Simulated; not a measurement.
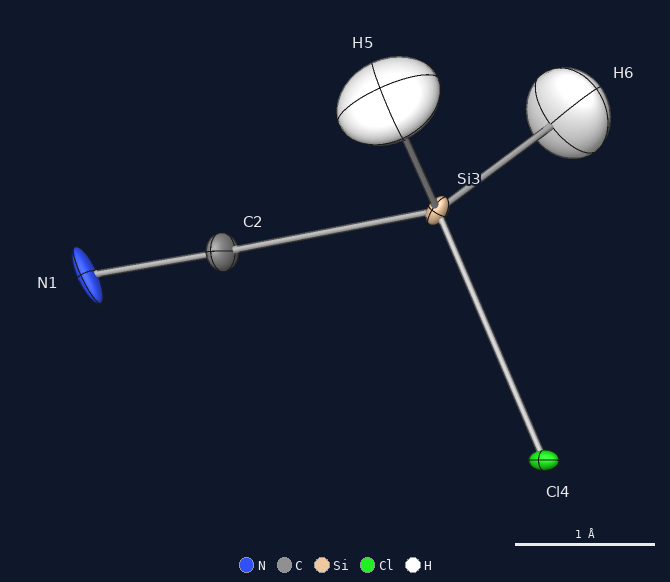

Displacement ellipsoids at the 50 % level, enlarged 1.5 times, from the internal vibrations of the free molecule (harmonic, no overall translation or rotation; no half-axis is drawn under 0.075 Å). Vibrations computed with RKS PBE0-D4/def2-TZVP. Temperature: 200 K.

**Which atom moves most?**

H5, H6, with U_eq = 0.0194 Å².

**Does H6 move more along its bond or across it?**

Across it: the root-mean-square amplitude is 0.089 Å along the bond and up to 0.171 Å across, since bending and torsion are softer than stretching.

List U_eq and the three principal root-mean-square amplitudes for each kind of atom.

| atom | U_eq (Å²) | rms amplitudes (Å) |
| --- | --- | --- |
| N1 | 0.0043 | 0.032, 0.042, 0.101 |
| C2 | 0.0035 | 0.045, 0.061, 0.069 |
| Si3 | 0.0011 | 0.014, 0.024, 0.051 |
| Cl4 | 0.0011 | 0.005, 0.019, 0.055 |
| H5, H6 | 0.0194 | 0.088, 0.146, 0.171 |

A run of the PBE0-D4/def2-TZVP vibrational analysis behind this (6 atoms in its input) needed 52 s (wall time) on 2 threads (processor not recorded). The program was a development build.
